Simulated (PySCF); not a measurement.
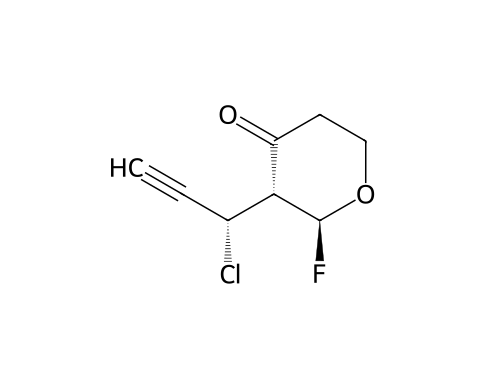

> Write the SMILES.

C#C[C@@H](Cl)[C@@H]1C(=O)CCO[C@H]1F

> What is the molecular formula?

C8H8ClFO2.

> An optimisation with PBE0-D3(BJ)/def2-SVP gave a structure of which point group?

C1.

More results for the same structure follow; atom numbers are the same in all pictures, views and colours differ. Computed geometry: PBE0-D3(BJ)/def2-SVP optimisation. No frequency run is at hand to confirm it as a minimum.

### NMR shielding

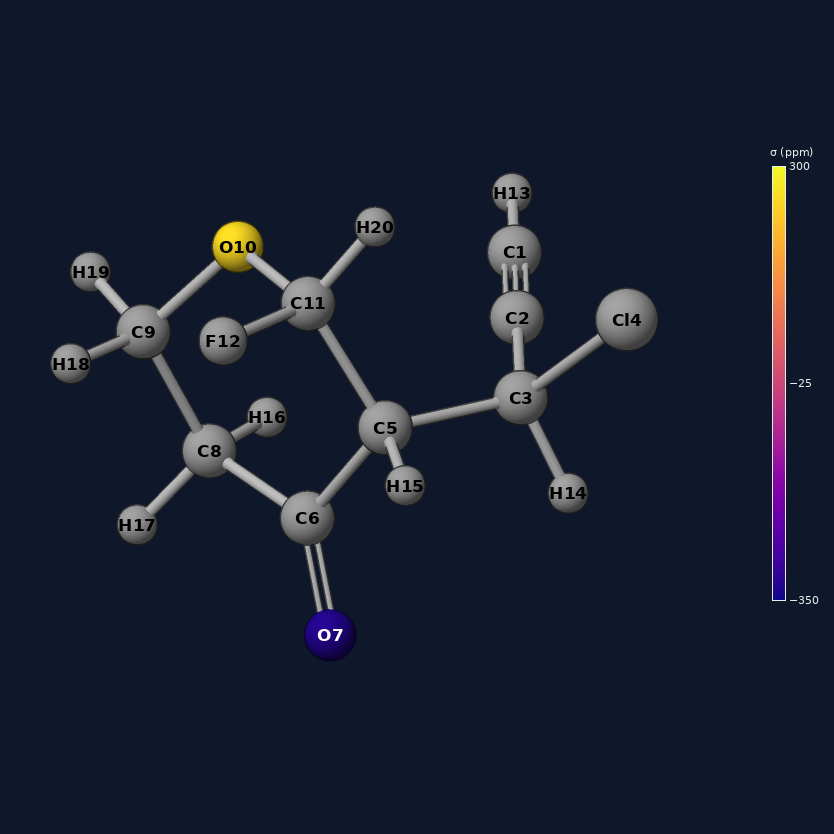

Atoms are coloured by their isotropic NMR shieldings (O only, the others grey). No frequency run is at hand to confirm it as a minimum. Level of theory: GIAO PBE0/pcSseg-1 NMR shielding, non-relativistic, IEF-PCM acetonitrile (PySCF 2.14.0).

Give the isotropic NMR shieldings of the O atoms atom by atom.

```csv
atom,σ (ppm)
O7,−325.0
O10,253.1
```

### Charges

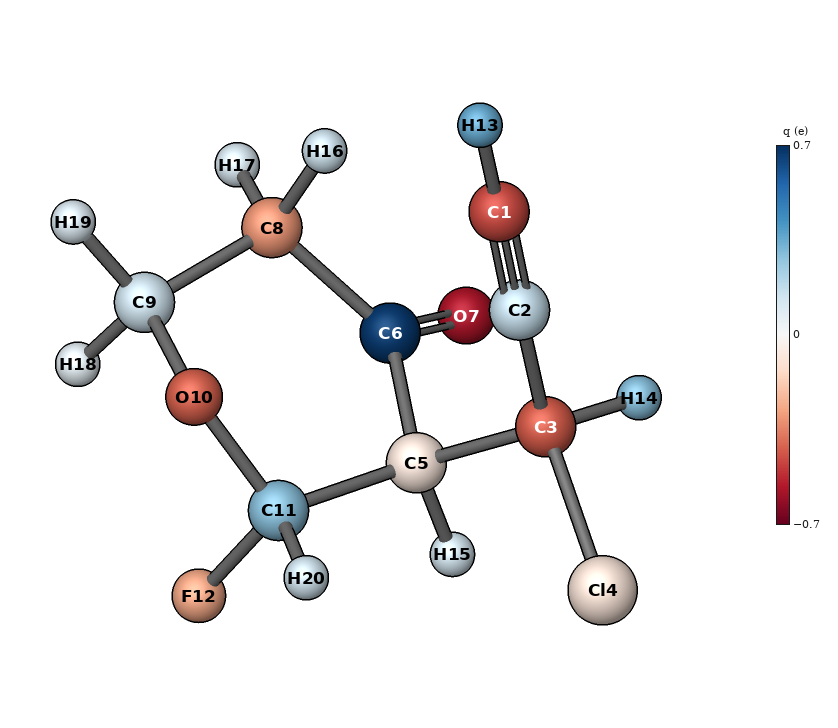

Atoms are coloured by their ESP-fitted charges. No frequency run is at hand to confirm it as a minimum. Method: PBE0/pcSseg-1 in acetonitrile (IEF-PCM) (PySCF 2.14.0).

> Which atom carries the highest charge (most positive or least negative)?

C6 (0.67 e).

> And the lowest?

O7 (−0.57 e).

Give the ESP-fitted charges atom by atom.

```json
{"atom": "C1", "value (e)": "−0.46"}
{"atom": "C2", "value (e)": "0.16"}
{"atom": "C3", "value (e)": "−0.43"}
{"atom": "Cl4", "value (e)": "−0.09"}
{"atom": "C5", "value (e)": "−0.07"}
{"atom": "C6", "value (e)": "0.67"}
{"atom": "O7", "value (e)": "−0.57"}
{"atom": "C8", "value (e)": "−0.31"}
{"atom": "C9", "value (e)": "0.14"}
{"atom": "O10", "value (e)": "−0.41"}
{"atom": "C11", "value (e)": "0.29"}
{"atom": "F12", "value (e)": "−0.26"}
{"atom": "H13", "value (e)": "0.35"}
{"atom": "H14", "value (e)": "0.30"}
{"atom": "H15", "value (e)": "0.12"}
{"atom": "H16", "value (e)": "0.14"}
{"atom": "H17", "value (e)": "0.11"}
{"atom": "H18", "value (e)": "0.07"}
{"atom": "H19", "value (e)": "0.10"}
{"atom": "H20", "value (e)": "0.13"}
```

### Quadrupole coupling

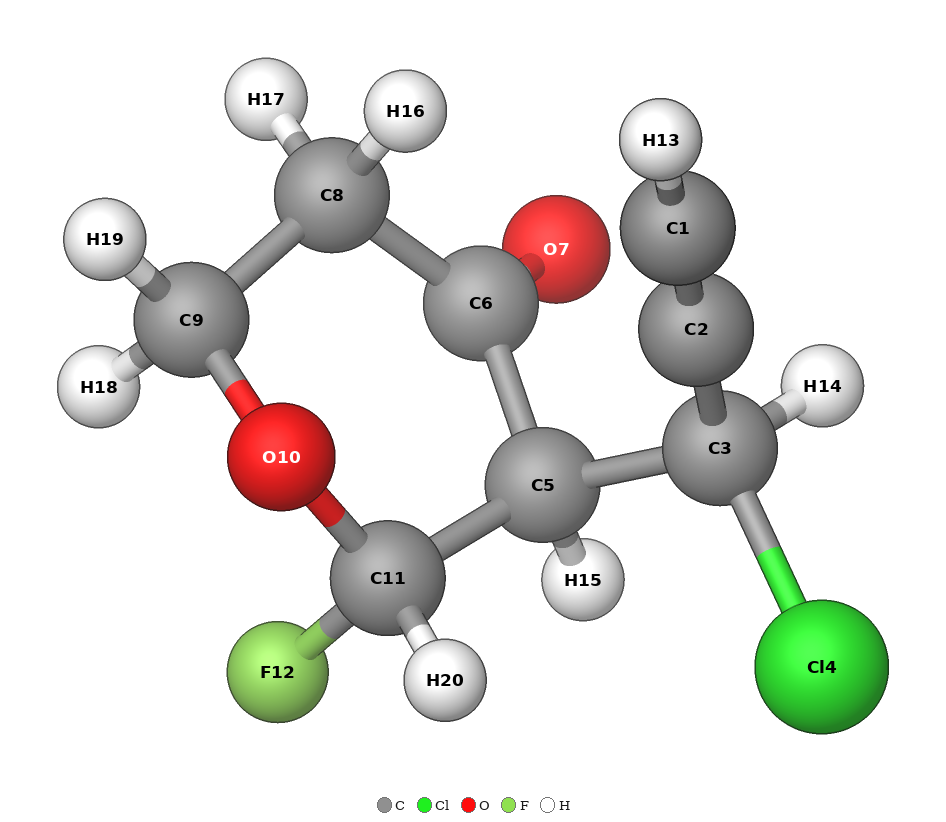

No frequency run is at hand to confirm it as a minimum. Electric field gradients from the ground-state density, PBE0/pcSseg-1 in acetonitrile (IEF-PCM) (PySCF 2.14.0), non-relativistic apart from any core potentials.

Give the largest field-gradient component, the quadrupole coupling constant and the asymmetry for 35Cl at Cl4 (Q = −81.7 mb), 17O at O7 (Q = −25.6 mb), 17O at O10 (Q = −25.6 mb).

```
atom  V_zz (a.u.)  e²qQ/h (MHz)     η
 Cl4        4.061         −78.0  0.01
  O7       −1.953         11.75  0.45
 O10        1.886        −11.34  0.88
```

### Ring current

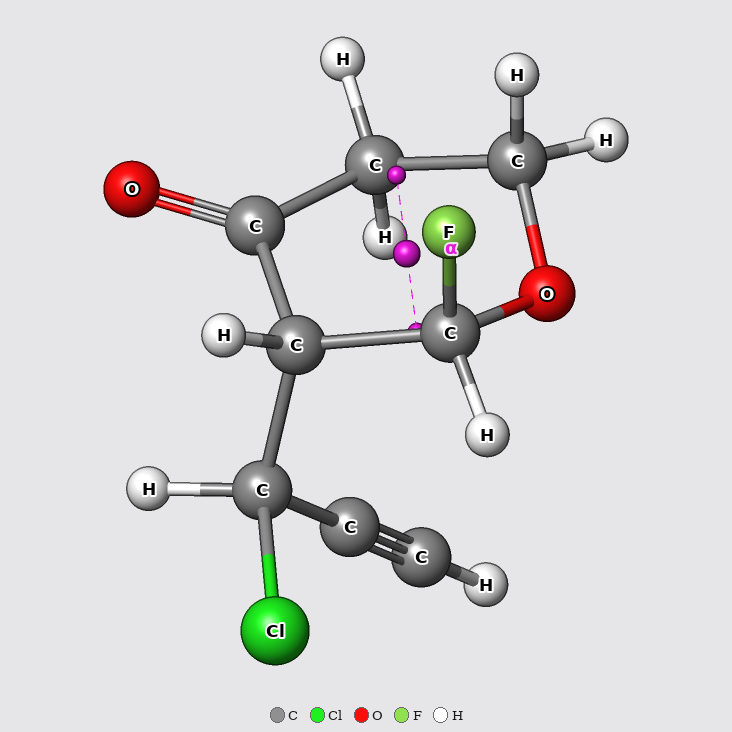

The small points mark where nucleus-independent chemical shifts (NICS) were computed: at the centre of each lettered ring and 1 Å above and below it. No frequency run is at hand to confirm it as a minimum. Level of theory: GIAO PBE0/pcSseg-1 NMR shielding, non-relativistic, IEF-PCM chloroform (PySCF 2.14.0).

Give NICS(0), NICS(1) and the out-of-plane component NICS(1)zz for each ring (means of the two sides).

| ring | members | NICS(0) | NICS(1) | NICS(1)zz |
| --- | --- | --- | --- | --- |
| α | C5O | 0.8 | −0.9 | −0.6 |

Values in ppm.

> What do the values say about the ring currents?

Ring α: weak, as in a non-aromatic ring. NICS is one index among several.

Wall time of the runs with 20 atoms in the input: PBE0/pcSseg-1 NMR shielding (2 runs), 87 to 98 s each; PBE0-D3(BJ)/def2-SVP geometry optimisation, 6.3 min. They ran on one thread (processor not recorded). The times give a sense of scale, and aren't a controlled comparison.
